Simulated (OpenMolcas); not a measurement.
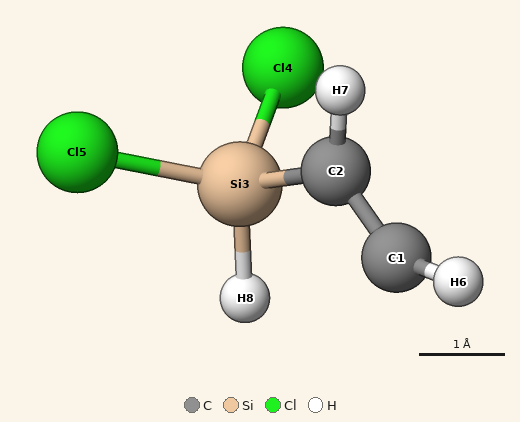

Fig. 1: The input geometry (ball-and-stick view, seen at a tilt; atoms are numbered from 1 in the order of the input). Bond lengths as drawn: Cl–Si 2.05 Å, C–C 1.30 Å, C–H 1.08 to 1.10 Å, C–Si 1.85 Å and H–Si 1.47 Å.

**C2H3Cl2Si (charge +1): single-point calculation (part 1 of 2)**

C2H3Cl2Si, charge +1, computed with CCSD(T)/def2-SVP, RHF (OpenMolcas 26.06).

The run did not end well. The geometry is that of the parent species in another charge or spin state. The geometry comes from this level: PBE0-D4/def2-TZVP.

### Input file
```
&GATEWAY
  BasLib=$CurrDir
  BasisSet
  C.def2-SVP....
  C1 -0.467200 1.549800 0.659300 angstrom
  C2 -0.193600 0.279100 0.737900 angstrom
  End of Basis
  BasisSet
  Si.def2-SVP....
  Si3 0.301600 -0.635800 -0.791100 angstrom
  End of Basis
  BasisSet
  Cl.def2-SVP....
  Cl4 -1.013100 -2.166600 -1.130900 angstrom
  Cl5 2.164100 -1.443500 -0.534600 angstrom
  End of Basis
  BasisSet
  H.def2-SVP....
  H6 -0.772500 2.376400 1.285600 angstrom
  H7 -0.249600 -0.262100 1.689000 angstrom
  H8 0.322500 0.245600 -1.971100 angstrom
  End of Basis

&SEWARD
  High

&SCF
  Charge=1
  Thresholds=1e-10 1e-07 1e-07 1e-05
  PrOrbitals=1 1

&CHCC
  Frozen=17
  Threshold=1e-08
  MaxIterations=80

&CHT3
  Frozen=17
```

Run on 1 thread of Intel Xeon (Granite Rapids), 64 GiB of memory available, shared host.

Run as:
```bash
export MOLCAS_MEM=1860
pymolcas test.inp > test.log
```

### Log
```
--- Start Module: gateway ---

                                              &GATEWAY

                       available to each process: 1.9 GB of memory, 1 thread

 Basis Set     1 Label: C.DEF2-SVP....
 Basis set is read from library:.
 basistype.tbl is not found

 Basis Set     2 Label: SI.DEF2-SVP....
 Basis set is read from library:.
 basistype.tbl is not found

 Basis Set     3 Label: CL.DEF2-SVP....
 Basis set is read from library:.
 basistype.tbl is not found

 Basis Set     4 Label: H.DEF2-SVP....
 Basis set is read from library:.
 basistype.tbl is not found

++    Symmetry information:
      ---------------------

                    Character Table for C1

                             E
                    a        1  x, y, xy, Rz, z, xz, Ry, yz, Rx, I
--

++    Basis set information:
      ----------------------

      Basis set label: C.DEF2-SVP.........

      Electronic valence basis set:
      ------------------
      Associated Effective Charge   6.000000 au
      Associated Actual Charge      6.000000 au
      Nuclear Model: Point charge

      Shell  nPrim  nBasis  Cartesian Spherical Contaminant
         s       7       3        X
         p       4       2        X
         d       1       1                 X

      Basis set label: SI.DEF2-SVP.........

      Electronic valence basis set:
      ------------------
      Associated Effective Charge  14.000000 au
      Associated Actual Charge     14.000000 au
      Nuclear Model: Point charge

      Shell  nPrim  nBasis  Cartesian Spherical Contaminant
         s      10       4        X
         p       7       3        X
         d       1       1                 X

      Basis set label: CL.DEF2-SVP.........

      Electronic valence basis set:
      ------------------
      Associated Effective Charge  17.000000 au
      Associated Actual Charge     17.000000 au
      Nuclear Model: Point charge

      Shell  nPrim  nBasis  Cartesian Spherical Contaminant
         s      10       4        X
         p       7       3        X
         d       1       1                 X

      Basis set label: H.DEF2-SVP.........

      Electronic valence basis set:
      ------------------
      Associated Effective Charge   1.000000 au
      Associated Actual Charge      1.000000 au
      Nuclear Model: Point charge

      Shell  nPrim  nBasis  Cartesian Spherical Contaminant
         s       4       2        X
         p       1       1        X
--

++    Molecular structure info:
      -------------------------

                    ************************************************
                    **** Cartesian Coordinates / bohr, angstrom ****
                    ************************************************

     Center  Label                x              y              z                     x              y              z
        1      C1              -0.882880       2.928698       1.245896             -0.467200       1.549800       0.659300
        2      C2              -0.365851       0.527423       1.394429             -0.193600       0.279100       0.737900
        3      SI3              0.569941      -1.201488      -1.494962              0.301600      -0.635800      -0.791100
        4      CL4             -1.914482      -4.094281      -2.137091             -1.013100      -2.166600      -1.130900
        5      CL5              4.089556      -2.727820      -1.010248              2.164100      -1.443500      -0.534600
        6      H6              -1.459813       4.490745       2.429432             -0.772500       2.376400       1.285600
        7      H7              -0.471676      -0.495297       3.191747             -0.249600      -0.262100       1.689000
        8      H8               0.609437       0.464117      -3.724839              0.322500       0.245600      -1.971100

                    ***************************************
                    *    InterNuclear Distances / bohr    *
                    ***************************************

               1 C1            2 C2            3 SI3           4 CL4           5 CL5           6 H6
    1 C1       0.000000
    2 C2       2.460793        0.000000
    3 SI3      5.165407        3.494770        0.000000
    4 CL4      7.863271        6.019139        3.866903        0.000000
    5 CL5      7.862029        6.019113        3.866824        6.259829        0.000000
    6 H6       2.042939        4.239801        7.205712        9.734605        9.733169        0.000000
    7 H7       3.959693        2.070630        4.852723        6.590212        6.591339        5.139860
    8 H8       5.745379        5.211727        2.783550        5.447026        5.446898        7.640064

               7 H7            8 H8
    7 H7       0.000000
    8 H8       7.066007        0.000000

                    *******************************************
                    *    InterNuclear Distances / angstrom    *
                    *******************************************

               1 C1            2 C2            3 SI3           4 CL4           5 CL5           6 H6
    1 C1       0.000000
    2 C2       1.302196        0.000000
    3 SI3      2.733416        1.849353        0.000000
    4 CL4      4.161064        3.185191        2.046277        0.000000
    5 CL5      4.160406        3.185178        2.046235        3.312559        0.000000
    6 H6       1.081077        2.243606        3.813099        5.151331        5.150571        0.000000
    7 H7       2.095379        1.095730        2.567950        3.487390        3.487987        2.719897
    8 H8       3.040324        2.757927        1.472991        2.882442        2.882374        4.042948

               7 H7            8 H8
    7 H7       0.000000
    8 H8       3.739170        0.000000

                    **************************************
                    *    Valence Bond Angles / degree    *
                    **************************************
                          Atom centers                 Phi
                      2 C2       1 C1       6 H6       140.40
                      1 C1       2 C2       7 H7       121.58

           ***************************************************************
           *              Valence Dihedral Angles / degree               *
           ***************************************************************
                    Atom centers                       Phi1     Phi2     Theta
           6 H6       1 C1       2 C2       7 H7        140.40   121.58     0.00
--

            Nuclear Potential Energy            320.20807021 au

--- Stop Module: gateway /rc=_RC_ALL_IS_WELL_ ---

--- Start Module: seward ---

                                              &SEWARD

                       available to each process: 1.9 GB of memory, 1 thread

               SEWARD will generate:
                  Multipole Moment integrals up to order  2
                  Kinetic Energy integrals
                  Nuclear Attraction integrals (point charge)
                  One-Electron Hamiltonian integrals
                  Velocity integrals
                  Orbital angular momentum around (  0.6058  -1.8106  -0.9468 )
                  Velocity quadrupole around (  0.6058  -1.8106  -0.9468 )
                  Cholesky decomposed two-electron repulsion integrals
                   - CD Threshold:   1.00E-08

                   Integrals are discarded if absolute value <: 1.00E-40
                   Integral cutoff threshold is set to       <: 1.00E-40

            Nuclear Potential Energy            320.20807021 au

      Basis set specifications :
      Symmetry species         a
      Basis functions           97

--- Stop Module: seward /rc=_RC_ALL_IS_WELL_ ---
--- Module seward spent 2 seconds ---

--- Start Module: scf ---

                                                &SCF

                       available to each process: 1.9 GB of memory, 1 thread

++    Input section:
      --------------

      Header of the integral files:

      Cartesian coordinates in angstrom:
      -----------------------------------------------------
      No.  Label        X            Y            Z
      -----------------------------------------------------
       1   C1        -0.46720000   1.54980000   0.65930000
       2   C2        -0.19360000   0.27910000   0.73790000
       3   SI3        0.30160000  -0.63580000  -0.79110000
       4   CL4       -1.01310000  -2.16660000  -1.13090000
       5   CL5        2.16410000  -1.44350000  -0.53460000
       6   H6        -0.77250000   2.37640000   1.28560000
       7   H7        -0.24960000  -0.26210000   1.68900000
       8   H8         0.32250000   0.24560000  -1.97110000
      -----------------------------------------------------
      Nuclear repulsion energy =  320.20807021
--

++    Orbital specifications:
      -----------------------

      Symmetry species               1
                                     a
      Frozen orbitals                0
      Aufbau                        31
      Start temperature = 0.500
      End temperature   = 0.010
      Temperature Factor= 0.460
      Deleted orbitals               0
      Total number of orbitals      97
      Number of basis functions     97
--

      Molecular charge                           1.000

++    Optimization specifications:
      ----------------------------

      SCF Algorithm: LK-Cholesky
      LK screening threshold:                     4.50E-02
      Local-Exchange (LK) algorithm.
       - the density matrix is decomposed
      The actual AO density is used
      Number of density matrices in core                 5
      Maximum number of NDDO SCF iterations            400
      Maximum number of HF SCF iterations              400
      Threshold for SCF energy change             1.00E-10
      Threshold for density matrix                1.00E-07
      Threshold for Fock matrix                   1.00E-07
      Threshold for linear dependence             1.00E-09
      Threshold at which DIIS is turned on        1.50E-01
      Maximum depth in the DIIS procedure                5
      Maximum depth in the BFGS Hessian update          30
      Threshold at which QNR/C2DIIS is turned on  7.50E-02
      Threshold for Norm(delta) (QNR/C2DIIS)      1.00E-05
      All orbitals punched on: SCFORB
--

      Input vectors read from INPORB
      Orbital file label: *Guess orbitals

++ Convergence information
                                   SCF        iterations: Energy and convergence statistics

Iter     Tot. SCF        One-elec.       Two-elec.     Energy      Max Dij or  Max Fij      DNorm      TNorm      AccCon     Time
         Energy          Energy          Energy        Change      Delta Norm                                                in Sec.

 The total and one-electron energies are shifted by a value of      1000. a.u.

   1  -276.213575052 -1380.303249401   783.881604136   0.00E+00    2.33E-01*   9.05E-01*    1.31E+01   2.26E+02   None         1.
   2  -269.994689394 -1417.898403838   827.695644231   6.22E+00*   8.00E-02*   2.60E-01*    1.93E+01   2.28E+02   EDIIS        1.
   3  -283.575464587 -1397.711490726   793.927955926  -1.36E+01*   1.37E-01*   1.12E-01*    1.15E+01   2.26E+02   EDIIS        0.
   4  -284.487850009 -1400.124648592   795.428728368  -9.12E-01*   2.03E-01*   1.28E-01*    1.14E+01   2.26E+02   EDIIS        0.
   5  -284.635403231 -1399.696146277   794.852672832  -1.48E-01*   7.61E-02*   5.52E-02*    1.14E+01   2.26E+02   EDIIS        0.
   6  -284.651505397 -1400.248128898   795.388553287  -1.61E-02*   1.08E-01*   4.15E-02*    1.14E+01   2.26E+02   EDIIS        0.
   7  -284.656191881 -1399.557988831   794.693726737  -4.69E-03*   3.65E-02*   2.77E-02*    1.14E+01   2.26E+02   EDIIS        0.

       Fermi aufbau procedure completed!
      nOcc=   31

   8  -284.660090039 -1400.004133397   795.135973144  -3.90E-03*   1.58E-02*   8.03E-03*    1.14E+01   2.26E+02   c2DIIS       0.
   9  -284.660861936 -1399.862819779   794.993887629  -7.72E-04*   9.24E-03*   2.60E-03*    1.14E+01   2.26E+02   QNRc2DIIS    0.
  10  -284.661019091 -1399.880309772   795.011220467  -1.57E-04*   1.88E-02*   2.01E-03*    1.14E+01   2.26E+02   QNRc2DIIS    0.
  11  -284.661125645 -1399.856611239   794.987415381  -1.07E-04*   2.42E-03*   8.93E-04*    1.14E+01   2.26E+02   QNRc2DIIS    0.
  12  -284.661132566 -1399.869012798   794.999810018  -6.92E-06*   4.03E-04*   8.10E-05*    1.14E+01   2.26E+02   QNRc2DIIS    0.
  13  -284.661132780 -1399.869365541   795.000162548  -2.13E-07*   2.47E-04*   4.59E-05*    1.14E+01   2.26E+02   QNRc2DIIS    0.
  14  -284.661132842 -1399.869405400   795.000202344  -6.26E-08*   3.76E-05*   1.16E-05*    1.14E+01   2.26E+02   QNRc2DIIS    0.
  15  -284.661132845 -1399.869281203   795.000078144  -2.36E-09*   2.54E-05*   4.72E-06*    1.14E+01   2.26E+02   QNRc2DIIS    0.
  16  -284.661132845 -1399.869327320   795.000124261  -5.04E-10*   3.38E-06    7.70E-07*    1.14E+01   2.26E+02   QNRc2DIIS    0.
  17  -284.661132845 -1399.869312005   795.000108946  -3.64E-12    1.34E-06    2.27E-07*    1.14E+01   2.26E+02   QNRc2DIIS    0.
  18  -284.661132845 -1399.869316844   795.000113785  -4.55E-13    2.27E-07    3.64E-08     1.14E+01   2.26E+02   QNRc2DIIS    0.

       Convergence after  18 Iterations
--
```

Time and hardware: the OpenMolcas run behind this (8 atoms in its input) lasted 5.5 min of wall time on one thread of Intel Xeon 6975P-C (Granite Rapids). The machine was shared, so the time is rough.
